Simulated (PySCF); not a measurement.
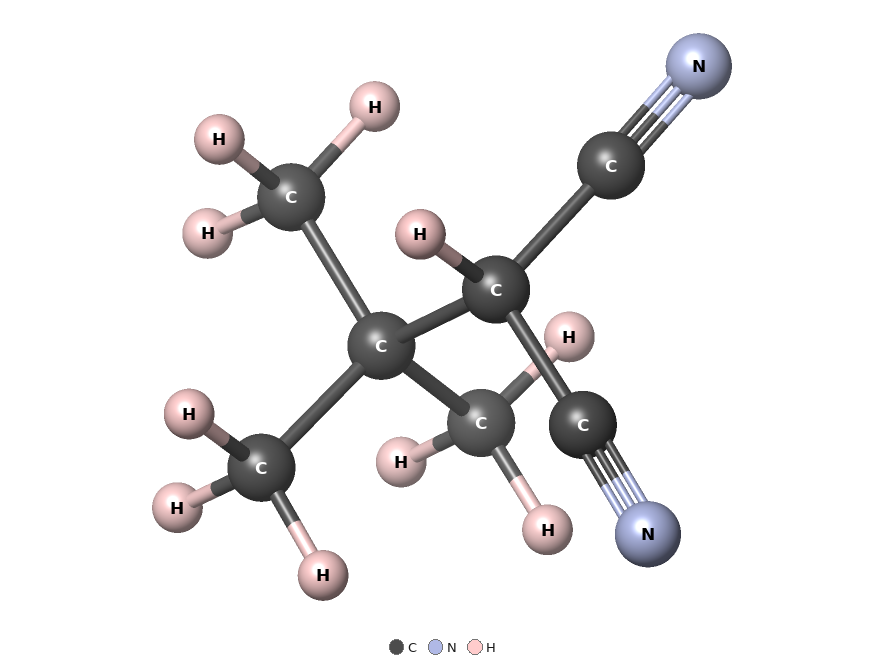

A ball-and-stick model of a molecule. Double and triple bonds are drawn as two and three sticks.

The computed structure is the end point of a PBE0-D3(BJ)/def2-SVP optimisation. No frequency run is at hand to confirm it as a minimum.

What does the picture show?

Formula C7H10N2. SMILES: `CC(C)(C)C(C#N)C#N`. It has no ring. Among its groups: nitrile. The point group is Cs. Coordination: 5 C tetrahedral; 2 C linear.

Cost: the PBE0-D3(BJ)/def2-SVP geometry optimisation behind this (19 atoms in its input) took 90 s on one thread of Arm Neoverse V1, with a peak memory of 0.72 GiB. The host was shared with other jobs, which can slow a run.
